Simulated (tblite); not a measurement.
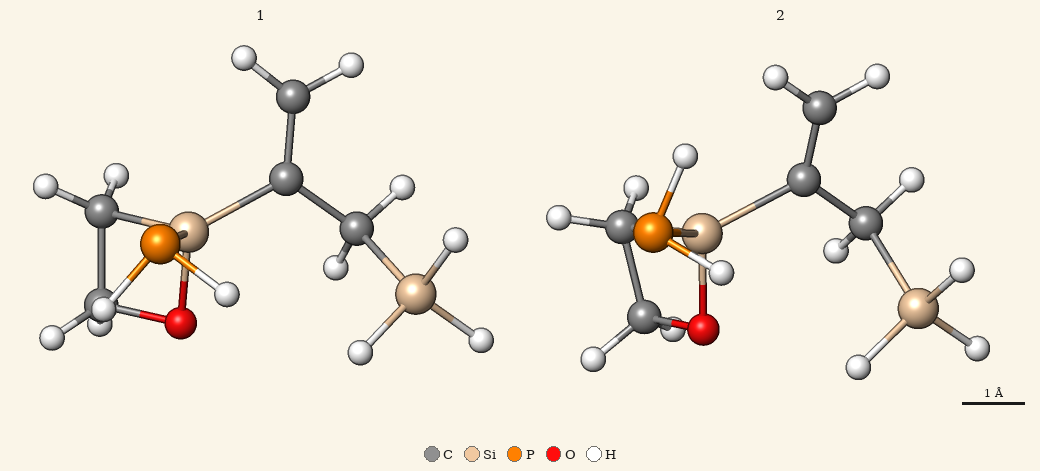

Two geometries of C5H13OPSi2, drawn at one scale. One is the start of a relaxation, the other its converged end. A ball-and-stick model, seen at a tilt.

Computed with GFN2-xTB geometry optimisation, gas phase in tblite. 

> Which one is relaxed?

Structure 2 is the relaxed one. The atom that moves furthest after the best rigid fit is an H atom (2.47 Å). Largest moves by element: H 2.47 Å, C 0.60 Å, Si 0.53 Å, P 0.49 Å, O 0.31 Å. Some distances before and after: C–Si 1.834 → 1.916 Å, P–Si 2.181 → 2.249 Å, C–Si 1.841 → 1.898 Å, C–O 1.455 → 1.424 Å. Bond angles that change, for instance: C–C–Si 116.5° → 110.7°, Si–P–H 97.5° → 92.9°, Si–C–H 106.0° → 109.8°. Among other motions, torsion angles change about P–Si by about 95°, C–Si by about 30°. After 185 geometry steps the energy has fallen by 43.8 kJ/mol. The run took 4 s on 1 thread of Intel(R) Xeon(R) Platinum 8259CL CPU @ 2.50GHz (shared host).
